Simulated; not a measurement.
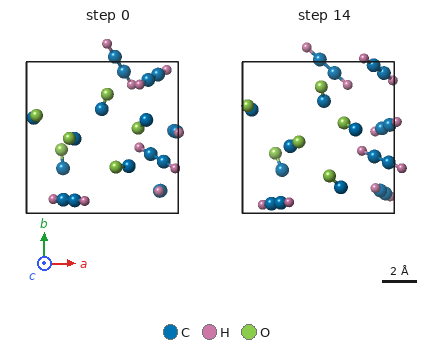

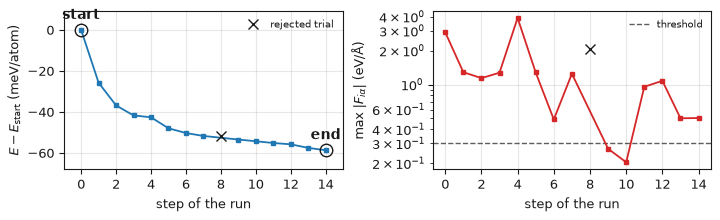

First and last geometry of a relaxation of an amorphous cell of composition H2C3O, with the history of the run. The picture is a ball-and-stick view of the cell of the calculation, seen along the c axis.

The cell holds 6 C2H2 + 6 CO. The run prepares the start of a later molecular dynamics calculation, from a guessed geometry.

Computed with an electronic-structure code, DFT LDA, scalar-relativistic, plane waves, PAW.

Input
```yaml
accuracy: low
crystal:
  lattice:
    - [9.157714, 0.0, 0.0]
    - [0.0, 9.157714, 0.0]
    - [0.0, 0.0, 9.157714]
  atoms:
    - { symbol: C, position: [0.8795315, 0.1489384, 0.1720405] }
    - { symbol: C, position: [0.8845209, 0.1503685, 0.0393402] }
    - { symbol: H, position: [0.8888938, 0.1516219, -0.0769656] }
    - { symbol: H, position: [0.8751586, 0.147685, 0.2883463] }
    - { symbol: C, position: [0.6425955, 0.9360195, 0.2633482] }
    - { symbol: C, position: [0.5834807, 1.0341035, 0.3305886] }
    - { symbol: H, position: [0.5316692, 1.1200697, 0.3895218] }
    - { symbol: H, position: [0.694407, 0.8500533, 0.204415] }
    - { symbol: C, position: [0.8680285, 0.9164428, 0.448863] }
    - { symbol: C, position: [0.8030964, 0.8811053, 0.559187] }
    - { symbol: H, position: [0.7461863, 0.8501336, 0.655881] }
    - { symbol: H, position: [0.9249386, 0.9474145, 0.352169] }
    - { symbol: C, position: [0.2431423, 0.090644, 0.7712006] }
    - { symbol: C, position: [0.3179527, 0.0861712, 0.880835] }
    - { symbol: H, position: [0.3835207, 0.0822509, 0.9769246] }
    - { symbol: H, position: [0.1775744, 0.0945642, 0.675111] }
    - { symbol: C, position: [0.9059846, 0.3417884, 0.7003215] }
    - { symbol: C, position: [0.8198645, 0.3919867, 0.6125732] }
    - { symbol: H, position: [0.7443841, 0.4359832, 0.5356658] }
    - { symbol: H, position: [0.981465, 0.2977919, 0.777229] }
    - { symbol: C, position: [0.991494, 0.5386966, 0.4118227] }
    - { symbol: C, position: [0.9744409, 0.545176, 0.2802799] }
    - { symbol: H, position: [0.9594945, 0.550855, 0.1649885] }
    - { symbol: H, position: [1.0064403, 0.5330176, 0.527114] }
    - { symbol: O, position: [0.2826203, 0.4955366, 0.9220315] }
    - { symbol: C, position: [0.3169019, 0.4928464, 0.8012156] }
    - { symbol: O, position: [0.2305752, 0.4209586, 0.1765281] }
    - { symbol: C, position: [0.2410209, 0.2974141, 0.156364] }
    - { symbol: O, position: [0.7364002, 0.5626531, 0.8191052] }
    - { symbol: C, position: [0.7908414, 0.6173078, 0.9182414] }
    - { symbol: O, position: [0.5900717, 0.3056762, 1.0284074] }
    - { symbol: C, position: [0.6747939, 0.3121203, 0.9358895] }
    - { symbol: O, position: [0.0655754, 0.6465839, 0.8679287] }
    - { symbol: C, position: [0.0476665, 0.63087, 0.7445946] }
    - { symbol: O, position: [0.5332728, 0.7867084, 0.6904472] }
    - { symbol: C, position: [0.4965392, 0.6883991, 0.6214191] }
basis:
  ecutwfc: 420.0
kpoints:
  mp_grid: { grid: [1, 1, 1] }
hamiltonian:
  xc: lda
scf:
  occupations: { method: fermi_dirac, width: 0.02 }
  lower_state_search: "off"
relax:
  f_tol: 0.3
  max_steps: 15
  adjacent_minimum: "off"
output:
  write_density: true
  write_potential: true
  elf: true
  volumetric_format: npy
```

Launched with:
```bash
dft run input.yaml --threads 1 --pin off --max-ram 3072MiB --backend cpu --events-out ev --progress --plain --runs-dir out
```

Q: Read the history and describe the run.

A: The relaxation stopped without meeting its thresholds, so the last structure isn't shown to be converged. It used up its limit of 15 steps. After 13 accepted moves (14 points after the start) the energy has fallen by 58.6 meV per atom. The largest force component goes from 2.9 to 0.5 eV/Å. The line search rejected the trial step at point 8 of the run, counted from 0. The forces were under the threshold at step 9 (counted from 0), but the run went on from there. The largest move is that of H11, 1.68 Å roughly along [1 3 0]. By element the largest moves are H 1.68 Å, C 1.30 Å, O 1.05 Å. The cell stays as it was. Among the contacts that change: O25–C26 1.150 → 1.128 Å, C10–H11 1.066 → 1.082 Å, C13–C14 1.216 → 1.204 Å, C1–C2 1.216 → 1.206 Å.

Limits of the set-up: the program's low-accuracy preset was used.

The LDA relaxation behind this (36 atoms in its input) lasted 58 s of wall time on one thread of Arm Neoverse V2, with a peak memory of 0.53 GiB. The host was shared, and the program was a development build.
